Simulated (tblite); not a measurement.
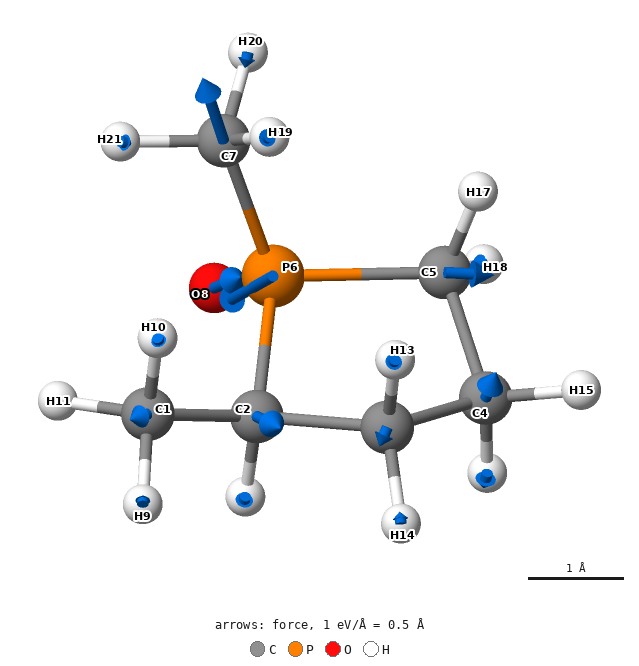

Starting geometry of C6H13OP with the computed forces as blue arrows. A ball-and-stick model, seen at a tilt.

Computed with GFN2-xTB geometry optimisation, gas phase (tblite). 

> What follows when this structure is relaxed?

It isn't relaxed: the largest force vector, on the P atom, is 3.14 eV/Å. The final displacements follow the starting forces only in part (cosine between the two patterns 0.40). Over 33 geometry steps the energy falls by 14.7 kJ/mol. An H atom moves most after the best rigid fit: 0.073 Å. By element the largest moves are H 0.073 Å, C 0.059 Å, O 0.055 Å, P 0.012 Å. Some distances before and after: C–P 1.776 → 1.835 Å, C–P 1.812 → 1.855 Å, O–P 1.500 → 1.469 Å, C–C 1.543 → 1.525 Å. Among the angles between lasting bonds that change: P–C–H 111.0° → 107.1°, P–C–H 111.1° → 108.3°, H–C–H 107.6° → 110.3°.

The GFN2-xTB geometry optimisation behind this (21 atoms in its input) took 0.25 s of wall time on one thread of Arm Neoverse V1, with a peak memory of 0.18 GiB. The host was shared with other jobs, which can slow a run.
